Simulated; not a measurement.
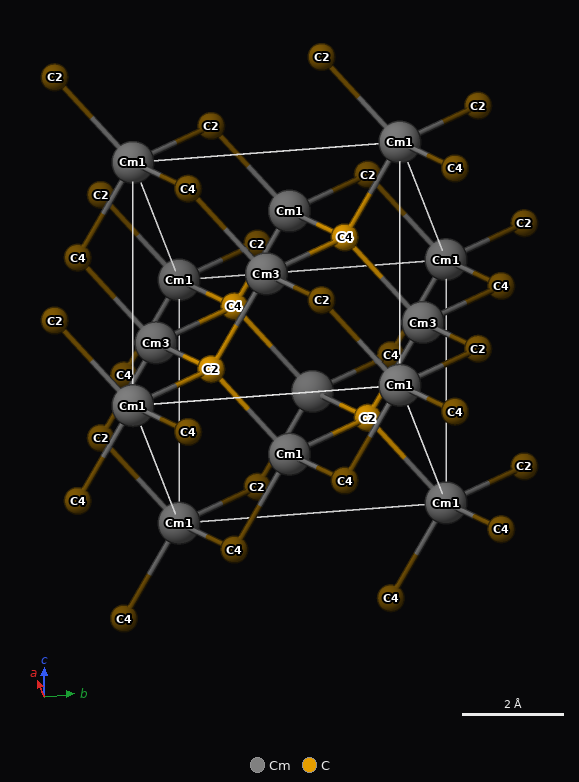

*The structure (ball-and-stick view of the cell 2 times as large as that of the calculation, set on its symmetry axes, seen at an oblique angle; neighbours outside the cell are drawn fainter; atoms are numbered from 1 in the order of the input).*

Near neighbours in the crystal (not all of them lie inside the picture): Cm has 4 C at 2.34 Å; C has 4 Cm at 2.34 Å.

**Single-point calculation of CmC**

CmC (4 atoms in the cell), computed with DFT PBEsol+U, scalar-relativistic, plane waves, PAW, Ueff = 2 eV on Cm f, spin-polarised.

The structure was built on a prototype by a generator; it need not be a known phase. It belongs to a series of runs on one base structure; here: antiferromagnetic, doubled cell, propagation vector (0, 1/2, 1/2). Figures and captions count atoms from 1; the log counts them from 0 in places.

Input file
```yaml
crystal:
  lattice:
    - [0.0, 2.6979891809, 2.6979891809]
    - [5.3959783618, 2.6979891809, 2.6979891809]
    - [5.3959783618, 5.3959783618, 0.0]
  atoms:
    - { symbol: Cm, position: [0.0, 0.0, 0.0], spin: 6.0 }
    - { symbol: C, position: [0.25, 0.25, 0.0] }
    - { symbol: Cm, position: [0.0, 0.0, 0.5], spin: -6.0 }
    - { symbol: C, position: [0.25, 0.25, 0.5] }
basis:
  ecutwfc: 420
  ecutrho_ratio: 4
kpoints:
  mp_grid: { grid: [10, 10, 5] }
hamiltonian:
  xc: pbesol
  hubbard: { sites: [{ species: Cm, l: f, u_eff: 2.0 }] }
scf:
  occupations: { method: gaussian, width: 0.05 }
  lower_state_search: "off"
output:
  forces: true
  stress: true
  eigenvalues: true
  populations: true
  hubbard: { sites: [{ species: Cm, l: f }] }
magnetization:
  spin_polarized: true
checkpoint:
  read: start.run
  write: ck
  compress: false
  write_wavefunctions: false
  write_every: 100000
```

Run on 4 threads of Arm Neoverse N1, 60 GiB of memory available, shared host.

Launch command:
```bash
dft run input.yaml --threads 4 --pin off --max-ram 9216MiB --backend cpu --events-out ev --progress --plain --runs-dir out
```

What the program printed
```
Cm: projections on atomic orbitals take those of the free atom [Xe 4f14 5d10] 5f7 6s2 6p6 6d1 7s2, of charge +0.00 (hamiltonian.pseudopotentials.projection_atoms); the dataset's partial waves leave at most 1.5e-4 of an orbital's norm unspanned inside its sphere
C: projections on atomic orbitals take those of the free atom [He] 2s2 2p2, of charge +0.00 (hamiltonian.pseudopotentials.projection_atoms); the dataset's partial waves leave at most 3.7e-9 of an orbital's norm unspanned inside its sphere
Engine: dft, aarch64-unknown-linux-gnu
Pseudopotentials: kind: paw
Pseudopotential: Cm, paw, valence charge 18, recommended cutoff 420 eV (normal), Cm.paw
Pseudopotential: C, paw, valence charge 4, recommended cutoff 420 eV (normal), C.paw
Functional definition: PBEsol
  exchange = pbesol_x
  correlation = pbesol_c
Crystal: 4 atoms, lattice volume = 78.556 Å³
Basis set: ecut = 420 eV, 1523 PW (Γ), exchange–correlation on 54×90×108 points (8 copies of the dense FFT grid, shifted against one another)
Bands: 34, of which v1, the nominal top of the filled ones, is band 22 counted from 1 (21 counted from 0)
Symmetry: 8 space group operations
Space group: P-4m2 (ITA 115), of the structure as read, at distance tolerance 4.3e-5 Å
Magnetic group: BNS 115.290 (UNI 950), of the structure as read, at distance tolerance 4.3e-5 Å
k-points: 63 of 500 (time reversal used)
Non-local potential: Cm, projectors of the file, l = 0: 3, l = 1: 2, l = 2: 2, l = 3: 3
Non-local potential: C, projectors of the file, l = 0: 2, l = 1: 2, l = 2: 1
PAW form: soft (Blöchl's): semilocal exchange-correlation on the pseudo side does not see the compensation charge
PAW frozen core: Cm, regenerated for the run's functional, and the local potential with it (the file was generated under x = pbe(κ = 0.804, μ = 0.2195149727645171), c = pbe(β = 0.06672455060314922))
PAW frozen core: C, regenerated for the run's functional, and the local potential with it (the file was generated under x = pbe(κ = 0.804, μ = 0.2195149727645171), c = pbe(β = 0.06672455060314922))
PAW one-centre angular grid: Cm, 590 points (default); XC on 64 Gauss nodes
PAW one-centre angular grid: C, 110 points (default); XC on 64 Gauss nodes
Initial density: read from a saved state, or passed on in memory by an earlier SCF of this step, an earlier step, the calling program or the single point that the run made first
Stability of the state it starts from, as read at its close in the collinear treatment: not read negative (Ritz values of 1 − χ₀K, real part plus size of imaginary part, from 0.95 to 1.0, by its mixing steps under the symmetry group of the SCF that read it); its run was given moments
Starting moments: Σ|m| = 12 μB on 2 of 4 sites; this step starts from the density that it was given
Initial wavefunctions: pseudopotential atomic-orbital guess
Functional: x = pbesol(κ = 0.804, μ = 0.12345679012345678), c = pbesol(β = 0.046)
the translation (0, 0, 0.5) carries every atom to within crystal.symmetry.tolerance of an atom of its element with the starting moment reversed, but both spin channels are solved: the run starts from a saved state that isn't shown to keep it, or this solve from the single point that its walk made first
iter 1 solved again at ethr=4.98e-7 eV; its pass at ethr=3.10e-3 eV (dr2=2.19e-4 eV) is discarded
SCF iter   1: F=—  HF=-32478.324458 eV  |F-HF|=—  |Δ(HF+E_count)|=         —  Δρ=3.57e-4 (↑3.57e-4 ↓3.57e-4)  dr2=1.18e-4  dr2_m=6.20e-5  M=0.000 μB ∫|m|=14.181 μB  β_m=0.30  ethr=4.98e-7  ⟨swp⟩=3.0  Hψ=26105  notcnv=0
preconditioner: auto → Kerker (q_TF=auto, 2.477 Å⁻¹)  [metal: Δε(μ)=0.005 eV  Ē_g=11.158 eV  σ=0.050 eV  W_gap=0.05  n_scr=20 (ndim 8)  ℏωp=26.5 eV  f_vac=0.000  D(μ)=3.47/eV (n_scr^D=28)]
spin=Collinear: Kerker preconditioning applied to the charge; magnetization (m = ρ↑ − ρ↓) channel mixes plain (no charge-response kernel on spin).
SCF iter   2: F=—  HF=-32478.324471 eV  |F-HF|=—  |Δ(HF+E_count)|=   1.22e-5  Δρ=2.58e-4 (↑2.58e-4 ↓2.58e-4)  dr2=6.06e-5  dr2_m=3.26e-5  M=0.000 μB ∫|m|=14.181 μB  β_m=0.65  ethr=2.68e-7  ⟨swp⟩=1.0  Hψ=4284  notcnv=0
SCF iter   3: F=—  HF=-32478.324487 eV  |F-HF|=—  |Δ(HF+E_count)|=   1.59e-5  Δρ=4.15e-5 (↑4.15e-5 ↓4.15e-5)  dr2=4.55e-6  dr2_m=5.73e-7  M=0.000 μB ∫|m|=14.180 μB  β_m=0.65  ethr=1.38e-7  ⟨swp⟩=2.1  Hψ=6128  notcnv=0
SCF iter   4: F=—  HF=-32478.324486 eV  |F-HF|=—  |Δ(HF+E_count)|=   3.07e-7  Δρ=1.75e-5 (↑1.75e-5 ↓1.75e-5)  dr2=9.02e-7  dr2_m=3.58e-8  M=0.000 μB ∫|m|=14.181 μB  β_m=0.80  ethr=1.03e-8  ⟨swp⟩=2.0  Hψ=6298  notcnv=0
SCF iter   5: F=—  HF=-32478.324486 eV  |F-HF|=—  |Δ(HF+E_count)|=   7.24e-8  Δρ=6.64e-6 (↑6.64e-6 ↓6.64e-6)  dr2=2.09e-7  dr2_m=2.21e-9  M=0.000 μB ∫|m|=14.181 μB  β_m=0.85  ethr=2.05e-9  ⟨swp⟩=2.0  Hψ=6174  notcnv=0
SCF iter   6: F=-32478.324486 eV  HF=-32478.324486 eV  |F-HF|=7.20e-10  |Δ(HF+E_count)|=   6.08e-9  Δρ=2.33e-6 (↑2.32e-6 ↓2.33e-6)  dr2=1.23e-8  dr2_m=1.17e-9  M=0.000 μB ∫|m|=14.181 μB  ethr=2.27e-10  ⟨swp⟩=3.9  Hψ=12604  notcnv=0
SCF 1 converged in 6 iterations: F = -32478.324486 eV  dr2 = 1.23e-8
  greatest PAW one-centre occupation: 0.995 electrons in one spin orbital (limit 2), on the Cm atom at site 2 (counted from 0), in its partial waves of l = 0
```

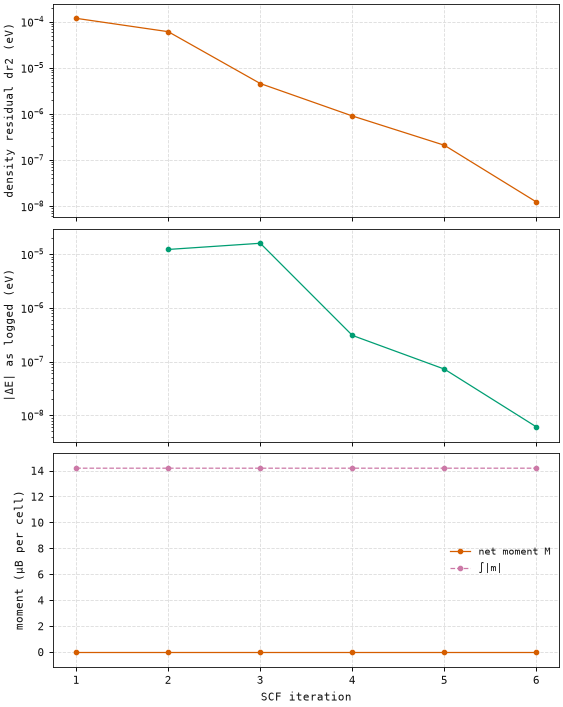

*Convergence of the self-consistent field: density residual dr2, size of the energy change and magnetic moment against the SCF iteration.*

The residual falls at every step. The net moment stays at 0.0 μB per cell.

```
SCF converged after 6 iterations
Magnetization: 0.0000 μB (22.0000 up, 22.0000 down)
Absolute magnetization: 14.1839 μB (∫|ρ↑−ρ↓|, with the PAW one-centre terms)
Spin contamination: 7.0672 ħ² per cell (⟨S²⟩ above its minimum at these occupations)
Per-site moments (μB) at R_I (Å): [(6.230916790475629, 0.963817457540425), (4.6879723444891914e-8, 0.963817457540425), (-6.2309167934089835, 0.963817457540425), (4.687972356335781e-8, 0.963817457540425)]
Free energy (F): -32478.324486 eV
Harris-Foulkes:  -32478.324486 eV  (|F-HF|=7.20e-10)
Internal energy: -32478.320195 eV  (E = F + TS)
E sigma→0 (E₀):  -32478.322340 eV
Entropy (-TS):   -0.004292 eV (-1.073 meV/atom)
Fermi energy:    12.025093 eV
--- Per-component energies (eV) ---
  E_band       = 20.417049
  E_kinetic    = 894.095265
  E_local      = -3935.298111  (includes V_loc(G=0)·N_el)
  E_nonlocal   = 1604.168590
  E_hartree    = 1464.678886
  E_xc         = -448.803258
  E_vxc        = -506.999858  (∫ρ·V_xc dr)
  E_hubbard    = 0.575319  (on-site DFT+U / exact-exchange correction)
  E_vhub       = -12.932449  (the Hubbard potential's part of the band-sum identity)
  E_paw        = -27590.179666  (= ΣΔE_a)
  E_vpaw       = -951.970724  (= ΣTr[D̂ρ^β])
  E_aug_tail   = 0.000014  (compensation charges beyond the density's cutoff)
  E_ewald      = -4468.102713
  E_core_change = 0.545478  (= ΣΔE_core)
  E_smearing   = -0.004292  (= −TS)
  E_closure    = -0.000000  (closes the sum)
  Σ components = -32478.324486   (vs F -32478.324486, Δ=0.00e0)
--- Forces (eV/Å), atoms counted from 1 ---
  atom   1  Cm     0.00000000     0.00000000     0.00000000
  atom   2  C      0.00000017    -0.00000000     0.00000000
  atom   3  Cm     0.00000000    -0.00000000     0.00000000
  atom   4  C     -0.00000017    -0.00000000     0.00000000
  max |Σ_I F_I| component: 6.94e-18 eV/Å
--- Stress (GPa, compression-positive) ---
        0.603284      -0.000000       0.000000
       -0.000000       1.015235       0.000000
       -0.000000       0.000000       1.015235
  P = ⅓ Tr σ = 0.8779 GPa (8.779 kbar)
--- Band table (eV; the first three rows and the last of 126) ---
  k-point 0 ↑: bands = ["-38.4381", "-34.7903", "-8.6520", "-8.3143", "-8.3143", "-5.9528", "-5.6609", "-5.6609", "2.2831", "4.4636", "8.5619", "9.0480", "9.0480", "9.1498", "9.3749", "9.3749", "9.4466", "9.4512", "10.5952", "10.6282", "10.6282", "12.8243", "12.8243", "13.6342", "14.2377", "15.0734", "15.0734", "15.1053", "15.3113", "15.5739", "15.5739", "16.5637", "17.1539", "17.1543"]
  k-point 1 ↑: bands = ["-38.4354", "-34.7868", "-8.6217", "-8.4663", "-8.3003", "-5.9820", "-5.8758", "-5.6502", "2.7478", "4.5053", "8.7804", "9.0147", "9.0717", "9.2051", "9.3371", "9.3719", "9.4548", "9.7750", "10.2769", "10.8150", "10.8558", "12.3882", "12.4745", "13.9841", "14.2428", "14.9264", "15.0533", "15.2196", "15.2386", "15.5020", "15.5295", "16.5848", "17.0710", "17.3864"]
  k-point 2 ↑: bands = ["-38.4309", "-34.7810", "-8.7361", "-8.5319", "-8.2775", "-6.2596", "-5.9581", "-5.6329", "3.6352", "4.2920", "8.8958", "9.1201", "9.1250", "9.2429", "9.3356", "9.4120", "9.5180", "10.1030", "10.5478", "11.1032", "11.2179", "11.3331", "11.8063", "14.2148", "14.6844", "14.9845", "15.1173", "15.1682", "15.2881", "15.4126", "15.8493", "16.1989", "16.9790", "17.7931"]
  k-point 62 ↓: bands = ["-38.4224", "-34.7696", "-8.7535", "-8.7535", "-8.4468", "-6.1966", "-6.1966", "-5.8507", "4.4623", "4.4623", "8.3469", "8.8479", "9.2030", "9.2277", "9.2277", "9.4258", "9.4934", "9.4934", "9.8398", "12.2455", "12.7660", "12.7660", "13.4035", "14.1399", "14.1399", "14.6885", "15.2647", "15.2766", "15.2766", "15.5192", "15.5192", "15.5567", "17.2901", "17.7426"]
Occupation matrices written to [file]
--- Löwdin populations: 4 sites ---
  site symbol       q [e]    m [muB]
     0     Cm     17.6465     7.0225
     1      C      4.3293     0.0000
     2     Cm     17.6465    -7.0225
     3      C      4.3293     0.0000
  spilling = 0.001097 (of n_electrons = 44.000000)
--- Occupation matrices: 2 shells (run DFT+U table (all-electron-ortho-atomic); ε = 1.49e-3) ---
  Cm0 f_5F: site group Td (-43m); on the run's cell D2d (-42m)
  Cm0 f_5F up     Tr n = 6.8735  λ = 0.969 0.975 0.978 0.978 0.989 0.992 0.992  [xyz 1.00 (A1 1.00) A1(1.00)/A1(1.00) | xz2 0.63 (T1 1.00) T1(1.00)/A2(1.00) | 2× z(x2-y2) 0.50 (T1 0.99) T1(0.99)/E(1.00) | x(x2-3y2) 0.63 (T2 1.00) T2(1.00)/B2(1.00) | 2× z3 0.50 (T2 0.99) T2(0.99)/E(1.00)]
  Cm0 f_5F dn     Tr n = 0.1681  λ = 0.019 0.019 0.021 0.025 0.025 0.026 0.032  [2× z3 0.50 (T2 1.00) T2(1.00)/E(1.00) | x(x2-3y2) 0.63 (T2 1.00) T2(1.00)/B2(1.00) | 3× xyz 0.33 (T1 0.67) T1(0.67)/E(0.67) | xz2 0.62 (T1 1.00) T1(1.00)/A2(1.00)]
  Cm2 f_5F: site group Td (-43m); on the run's cell D2d (-42m)
  Cm2 f_5F up     Tr n = 0.1681  λ = 0.019 0.019 0.021 0.025 0.025 0.026 0.032  [2× z3 0.50 (T2 1.00) T2(1.00)/E(1.00) | x(x2-3y2) 0.63 (T2 1.00) T2(1.00)/B2(1.00) | 3× xyz 0.33 (T1 0.67) T1(0.67)/E(0.67) | xz2 0.63 (T1 1.00) T1(1.00)/A2(1.00)]
  Cm2 f_5F dn     Tr n = 6.8735  λ = 0.969 0.975 0.978 0.978 0.989 0.992 0.992  [xyz 1.00 (A1 1.00) A1(1.00)/A1(1.00) | xz2 0.63 (T1 1.00) T1(1.00)/A2(1.00) | 2× z(x2-y2) 0.50 (T1 0.99) T1(0.99)/E(1.00) | x(x2-3y2) 0.63 (T2 1.00) T2(1.00)/B2(1.00) | 2× z3 0.50 (T2 0.99) T2(0.99)/E(1.00)]
  Tr n, λ and their labels are of the run-group-symmetrised matrices; stabiliser: 16 of 32 elements of G0×{1,Θ} (closed), max defect 1.4e-8 at τ = 3.2e-4
```

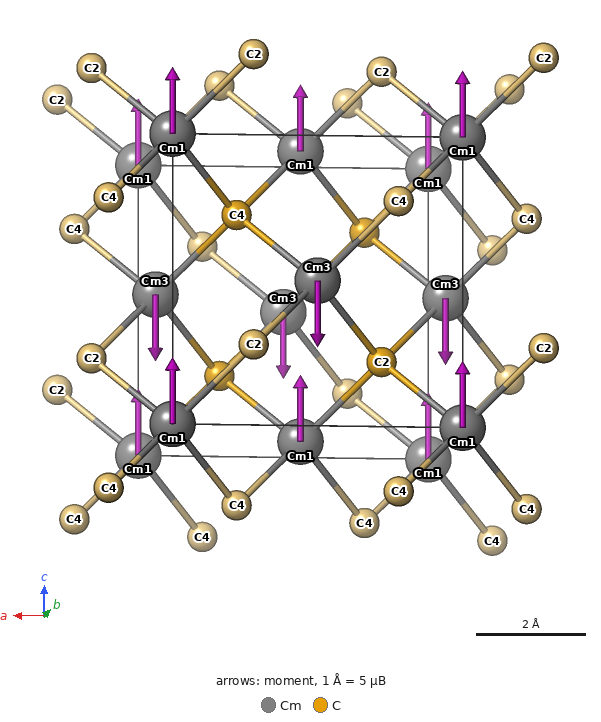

*Magnetic moments of the sites as pink arrows (ball-and-stick view of the cell 2 times as large as that of the calculation, set on its symmetry axes, seen at an oblique angle; neighbours outside the cell are drawn fainter; atoms are numbered from 1 in the order of the input); small moments hardly show. The run is collinear, so the axis drawn is arbitrary.*

Site moments: Cm3 (−6.23 μB); Cm1 (6.23 μB). They are counted near the atoms and needn't add up to the moment of the cell.

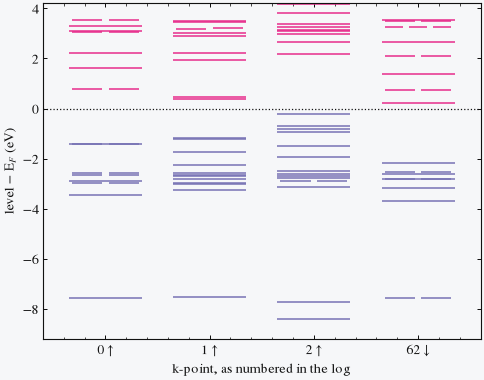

*Kohn–Sham levels near the Fermi level (dotted) at the few k-points that the log prints; levels within 0.02 eV of each other stand side by side.*

The system is metallic on the full mesh.

Key numbers

| quantity | value |
| --- | --- |
| outcome | converged |
| space group (tolerance 0.01 Å) | F-43m (216) |
| electrons treated | 44 |
| free energy | −32478.3245 eV |
| Fermi energy | 12.025 eV |
| gap on the k-point mesh | none (metallic) |
| net moment of the cell | 0.00 μB |
| integrated absolute moment | 14.18 μB |
| pressure | 0.88 GPa |
| largest force (length of the vector) | under 0.001 eV/Å |
| wall time | 19 s (CPU time 72 s) |
| peak memory | 0.66 GiB |

Notes

The electronic state found may not be the lowest one. DFT+U on an f shell has many self-consistent states, and spin–orbit coupling is left out here.
